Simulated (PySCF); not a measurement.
## Run report: BSi₃N₂H₁₀, EPR calculation

- system: BSi₃N₂H₁₀, multiplicity 2
- method: UKS BHandHLYP, IGLO-III on B N Si, pcH-1 on H, non-relativistic, mean-field spin-orbit, GIAO (PySCF 2.14.0)

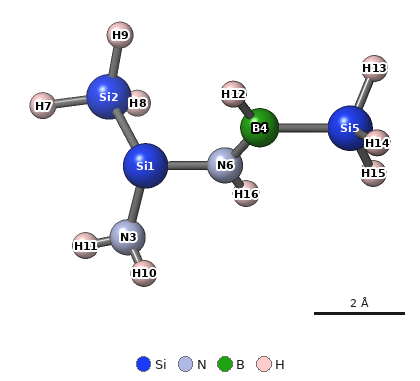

Figure 1. The structure (ball-and-stick view, seen at a tilt; atoms are numbered from 1 in the order of the input). Bond lengths as drawn: B–H 1.22 Å, B–N 1.40 Å, B–Si 2.02 Å, H–N 1.02 Å, H–Si 1.49 to 1.50 Å, N–Si 1.74 to 1.78 Å and Si–Si 2.36 Å.

### Results in brief

| quantity | value |
| --- | --- |
| outcome | converged |
| total energy | −1008.872525 hartree |
| ⟨S²⟩ | 0.755 |
| isotropic g | 2.0020 |
| hardware | 1 CPU thread, shared host |
| wall time | 74 s |
| peak memory | 1.3 GiB |

### Input file
```
{"job": {"kind": "epr", "xc": "BHandHLYP"}, "charge": 0, "multiplicity": 2}
Si    -1.023677    -1.085828    -0.211084
Si    -2.700064     0.131619     0.912099
N     -1.535915    -1.298453    -1.859926
B      1.502862    -0.132526     0.622663
Si     3.142593     1.033952     0.417875
N      0.481739    -0.150635    -0.336336
H     -3.995741    -0.612334     0.808783
H     -2.897295     1.510136     0.357256
H     -2.323494     0.243310     2.353867
H     -0.895146    -1.711719    -2.531900
H     -2.486046    -1.603795    -2.046491
H      1.366122    -0.846040     1.596891
H      3.260940     2.018974     1.542794
H      4.404770     0.223728     0.414389
H      3.113520     1.820541    -0.862929
H      0.570894     0.447761    -1.156604
```

The first line tells a small driver script what to run in PySCF; the rest is the geometry in Å.

Command:
```bash
OMP_NUM_THREADS=1 python <driver script> task.json out
```

### Output
```
UKS, coarse grid
  cycle   1  E = -1008.81293570  |g| = 3.37e-01
  cycle   2  E = -1008.82863870  |g| = 3.22e-01
  cycle   3  E = -1008.87072601  |g| = 5.32e-02
  cycle   4  E = -1008.87231130  |g| = 1.57e-02
  cycle   5  E = -1008.87248760  |g| = 5.42e-03
  cycle   6  E = -1008.87251388  |g| = 2.46e-03
  cycle   7  E = -1008.87252089  |g| = 1.02e-03
  cycle   8  E = -1008.87252239  |g| = 3.24e-04
UKS, final grid
  cycle   1  E = -1008.87252448  |g| = 2.42e-04
  cycle   2  E = -1008.87252453  |g| = 2.35e-04
  cycle   3  E = -1008.87252456  |g| = 6.47e-05
  cycle   4  E = -1008.87252457  |g| = 4.12e-05
  cycle   5  E = -1008.87252458  |g| = 7.16e-06
E = -1008.87252458 Eh   <S^2> = 0.7553 (exact 0.7500)
g shifts (ppm)      1          2          3
  rmc          -165       -165       -165
  gc             58          7         60
  oz_so       -1367       -125        919
  total       -1473       -283        814
hyperfine (MHz)  atom isotope    a_iso     a_fc   dipolar eigenvalues
    0  29Si    -605.08    -606.15   -136.50     65.86     70.64
    1  29Si    -160.67    -160.90    -29.33     12.64     16.70
    2   14N       6.54       6.53     -6.94     -6.58     13.52
    3   11B       5.08       5.08     -1.71      0.26      1.45
    4  29Si       1.63       1.63     -0.16      0.04      0.12
    5   14N      19.36      19.36     -1.97     -1.65      3.63
    6    1H      -4.39      -4.40     -2.66     -1.23      3.88
    7    1H      54.26      54.25     -2.66     -0.29      2.95
    8    1H      -8.57      -8.57     -2.83     -1.30      4.13
    9    1H      -5.42      -5.44     -8.92     -3.46     12.38
   10    1H     -11.29     -11.31     -8.55     -2.31     10.86
   11    1H       0.87       0.88     -3.57     -1.43      5.01
   12    1H      -0.04      -0.04     -0.42     -0.41      0.83
   13    1H       1.56       1.56     -0.45     -0.41      0.86
   14    1H       1.31       1.31     -0.55     -0.49      1.04
   15    1H      21.08      21.07     -3.78     -0.82      4.60
```

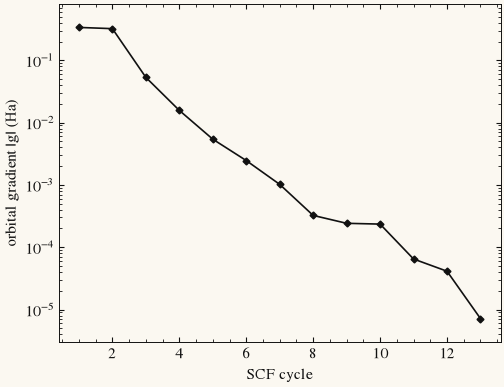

Figure 2. Convergence of the self-consistent field: orbital gradient |g| against the SCF cycle. All cycles printed in the log are drawn one after another.

Hardware used: one thread of Intel Xeon 6975P-C. The machine was shared with other jobs.
